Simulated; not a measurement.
Ge$_{2}$H$_{3}$ (doublet)

The calculation's input:

```
crystal:
  periodic: [false, false, false]
  atoms:
    - {symbol: Ge, position_ang: [0.238233, -0.050794, 0.599615]}
    - {symbol: Ge, position_ang: [-1.112439, -0.818028, -1.232121]}
    - {symbol: H, position_ang: [0.351201, -0.793312, 1.950849]}
    - {symbol: H, position_ang: [-0.616878, 0.461716, -2.041622]}
    - {symbol: H, position_ang: [1.139893, 1.200418, 0.723278]}
basis:
  gaussian: {orbitals: def2-TZVP, initial_orbitals: start.molden}
magnetization: {spin_polarized: true, initial_magnetization: 1}
hamiltonian: {xc: pbe0, dispersion: d4}
output: {forces: true, orbitals: {seedname: orbitals}}
```

Launched as:

```sh
dft run in.yaml --threads 2 --pin off --events-out ev --progress --plain --max-ram 4352MiB
```

Geometry: r2SCAN-D4/def2-TZVP.

Level of theory: UKS PBE0-D4/def2-TZVP.

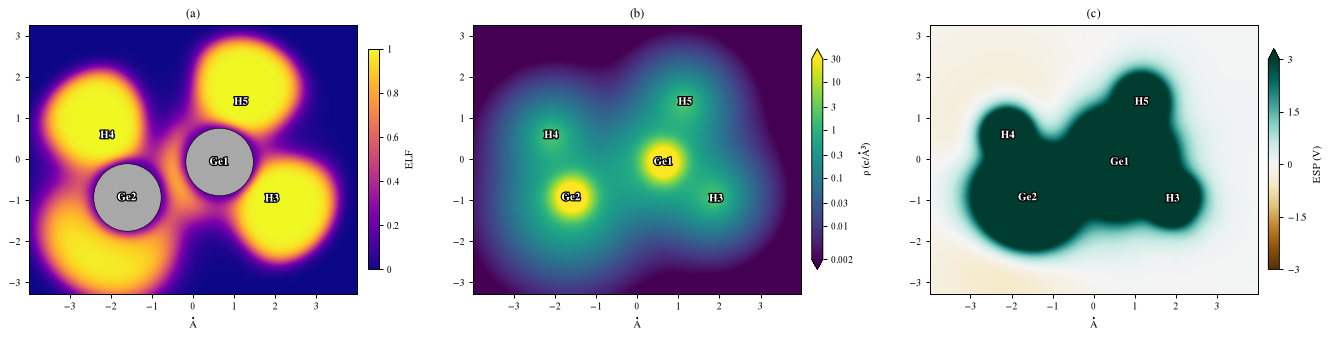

Figure 1. (a) ELF; (b) electron density; (c) molecular electrostatic potential on the molecular plane. Grey discs cover the atomic cores in the ELF map.

What does the map show?

Answer. The section cuts through Ge and H sites. Ge–Ge (2.40 Å): the density is about 0.55 e/Å³ at the midpoint; the ELF peaks at about 0.80 between the atoms (localised, covalent bonding). Ge–H (1.55 Å): the density is about 1 e/Å³ at the midpoint; the ELF climbs to about 1 towards the hydrogen. In this plane, outside the dense part of the molecule, the potential is most negative (−0.5 V) near Ge2.

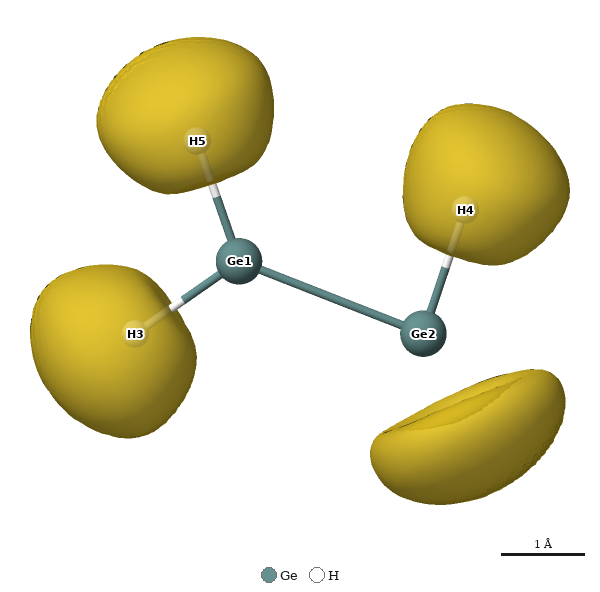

Figure 2. Isosurface of the ELF at 0.85 (yellow), seen across its widest extent. Only the valence region is drawn (cores and ρ < 0.01 e/Å³ removed).

Describe the localisation domains.

Answer. The ELF exceeds this value in three regions around hydrogen nuclei and one lobe on Ge, pointing away from the bonds (non-bonding electrons).

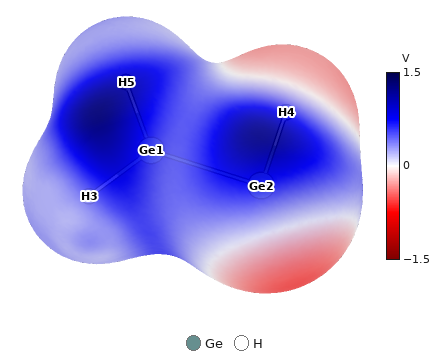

Figure 3. The electrostatic potential painted on the density surface at 0.002 e/bohr³, seen at a tilt; the colour scale runs from red (negative) to blue (positive).

Where is the surface potential most negative and most positive?

Answer. The most negative region (about −0.5 V, or −12 kcal/mol for a unit charge) lies over Ge2, the most positive (about +1.3 V, or +30 kcal/mol for a unit charge) over Ge1.

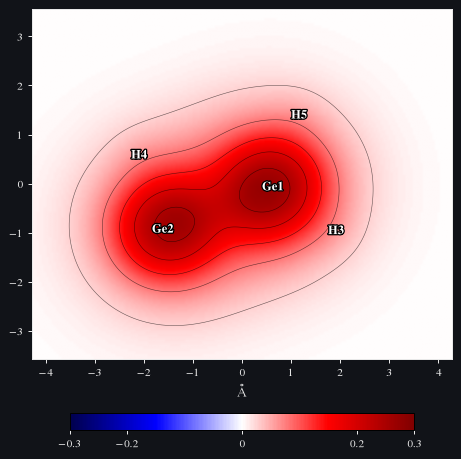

Figure 4. One frontier orbital on a plane 0.8 Å above the molecular plane (values in Å⁻³ᐟ²; the overall sign is arbitrary).

Which orbital is it: HOMO (β) or LUMO (β)?

Answer. The LUMO (β), at −3.62 eV. Its weight (Hirshfeld) is mainly on Ge1 (about 50 %) and Ge2 (about 45 %); it changes sign across the molecular plane (π type); π-bonding across Ge1–Ge2.

The PBE0-D4/def2-TZVP single point behind this (5 atoms in its input) needed 5.5 s on 2 threads of Arm Neoverse V2. The host was shared, and the program was a development build.
